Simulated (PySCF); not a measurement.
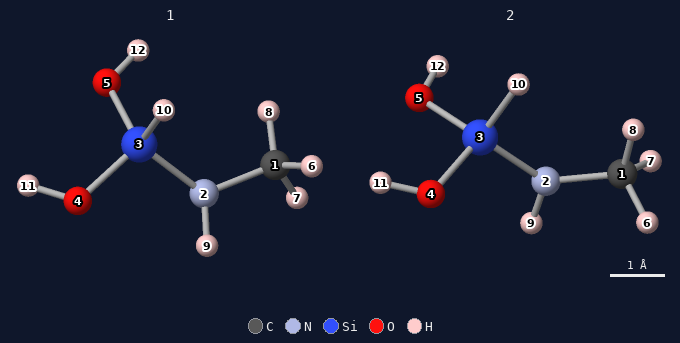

Two geometries of CH$_{7}$NO$_{2}$Si, drawn at one scale. One is the start of a relaxation, the other its converged end. A ball-and-stick model, seen from a free direction.

Method: PBE0-D3(BJ)/def2-SVP geometry optimisation, gas phase in PySCF 2.14.0, density-fitted response routines. 

> Which one is relaxed?

Structure 2 is the relaxed one. The start comes from GFN2-xTB. Its atoms were then displaced at random by about 0.01 Å. Over 27 geometry steps the energy falls by 37.1 kJ/mol. The largest move after the best rigid fit is that of H8, 1.48 Å. By element the largest moves are H 1.48 Å, O 0.63 Å, C 0.37 Å, N 0.34 Å, Si 0.25 Å. Among the contacts that change: Si3–O4 1.589 → 1.657 Å, Si3–O5 1.624 → 1.666 Å, C1–H8 1.065 → 1.101 Å, C1–N2 1.475 → 1.441 Å. Bond angles that change, for instance: N2–Si3–H10 114.6° → 105.2°, N2–Si3–O4 104.5° → 111.4°, O4–Si3–O5 108.8° → 102.6°. Among other motions, groups turn about N2–Si3 by about 70°, C1–N2 by about 20°.

The PBE0-D3(BJ)/def2-SVP geometry optimisation behind this (12 atoms in its input) needed 99 s (wall time) on one thread of Arm Neoverse V2, with a peak memory of 0.45 GiB. The host was shared with other jobs.
